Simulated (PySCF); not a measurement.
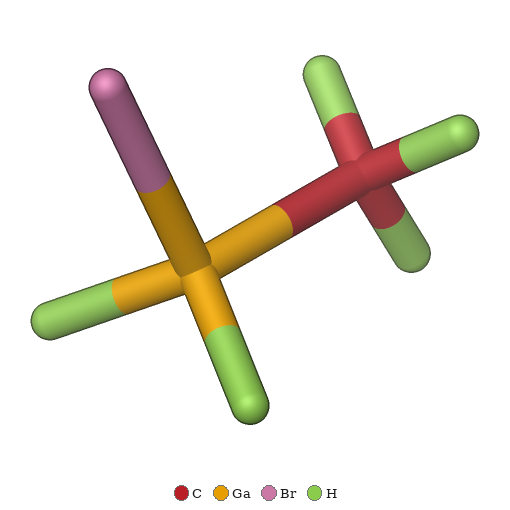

Rendered structure (stick style). Every bond is drawn as one stick, whatever its order.

State: charge −1, singlet. Computed geometry: GFN2-xTB optimisation. No frequency run is at hand to confirm it as a minimum.

Describe the molecule.

Formula CH₅BrGa⁻. Its SMILES string is `[CH3][GaH2-][Br]`. The point group is Cs. Coordination: 1 C tetrahedral; 1 Ga tetrahedral.

More results for the same structure follow; atom numbers are the same in all pictures, views and colours differ.

**Spin–spin coupling**

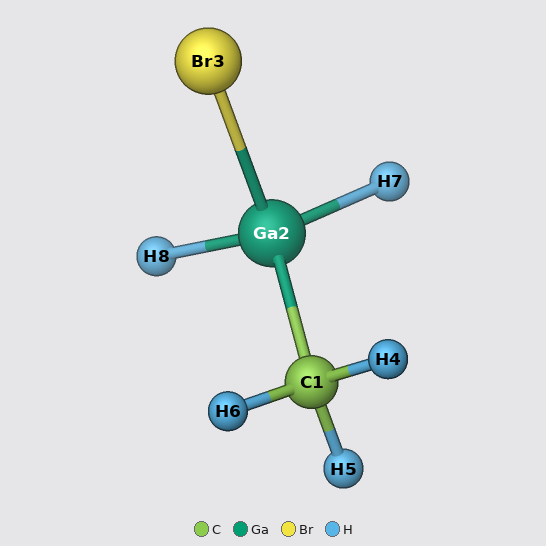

No frequency run is at hand to confirm it as a minimum. Method: B3LYP/pcJ-1 (pcSseg-1 on Br) (pcSseg-1 on Ga) indirect spin-spin coupling, non-relativistic, gas phase (PySCF 2.14.0). Isotopes: 13C, 1H.

Give the spin–spin coupling constants of these pairs, with the number of bonds between them: C1/H4, C1/H6, C1/H8, C1/H7, H4/H6, H4/H5, H5/H6, H7/H8, H4/H8, H5/H8, H5/H7, H6/H7.

```
  pair  bonds apart  J (Hz)
C1, H4            1   123.2
C1, H6            1   123.1
C1, H8            2    15.9
C1, H7            2    15.8
H4, H6            2   −12.6
H4, H5            2   −12.6
H5, H6            2   −12.6
H7, H8            2    14.8
H4, H8            3     5.8
H5, H8            3    −1.2
H5, H7            3    −1.1
H6, H7            3     5.8
```

**NMR shielding**

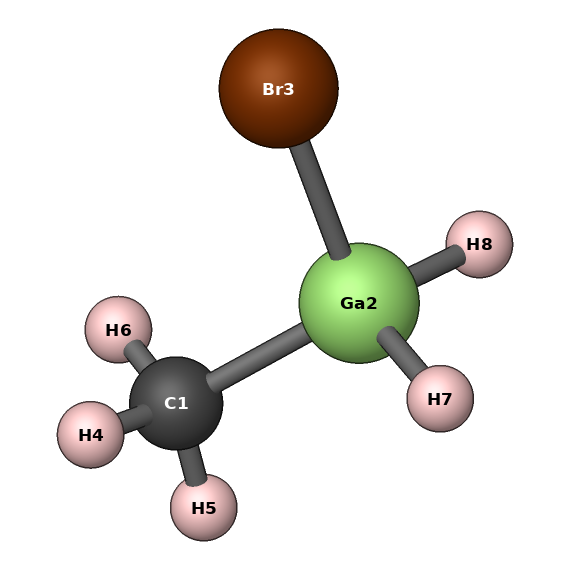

No frequency run is at hand to confirm it as a minimum. Method: GIAO PBE0/pcSseg-1 NMR shielding, non-relativistic, gas phase (PySCF 2.14.0). Principal shieldings σ11 ≤ σ22 ≤ σ33, span Ω = σ33 − σ11, skew κ = 3(σiso − σ22)/Ω.

Give the shielding tensors of the C atoms.

```tsv
atom	σ11	σ22	σ33	σiso	Ω	κ
C1	184.2	190.0	201.2	191.8	17.0	0.32
```

Shieldings and span in ppm.

**Bond orders**

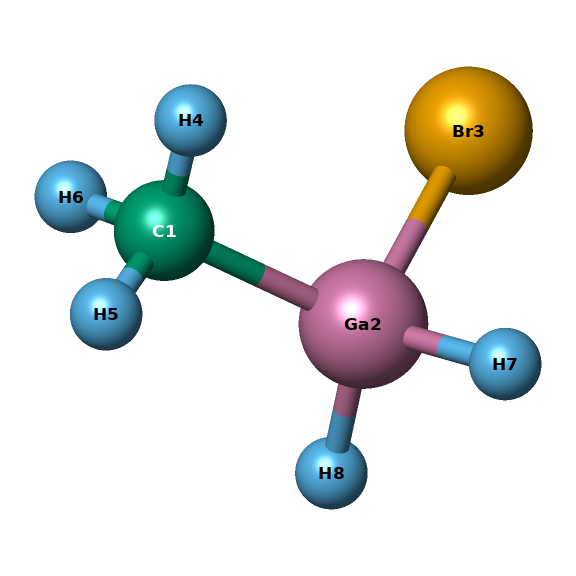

Every bond is drawn as one stick. No frequency run is at hand to confirm it as a minimum. Method: PBE0/pcSseg-1 (PySCF 2.14.0).

List the Mayer bond orders of C1–Ga2, C1–H5, C1–H4, Ga2–Br3, Ga2–H7 (one bond of each equivalent set).

```json
{"bond": "C1–Ga2", "Mayer order": "0.78", "length (Å)": "2.026"}
{"bond": "C1–H5", "Mayer order": "0.97", "length (Å)": "1.098"}
{"bond": "C1–H4", "Mayer order": "0.97", "length (Å)": "1.100"}
{"bond": "Ga2–Br3", "Mayer order": "0.61", "length (Å)": "2.310"}
{"bond": "Ga2–H7", "Mayer order": "0.88", "length (Å)": "1.566"}
```

The geometry is semi-empirical. Around Br, Ga such bond lengths and angles can be off by a tenth of an ångström or more and by several degrees, and values that hang on the shape move with them.

Time and hardware: of two timed runs behind this (inputs of 8 atoms), the shorter took 17 s of wall time and the longer 34 s, on one thread (processor not recorded). Among them: PBE0/pcSseg-1 NMR shielding, 17 s.
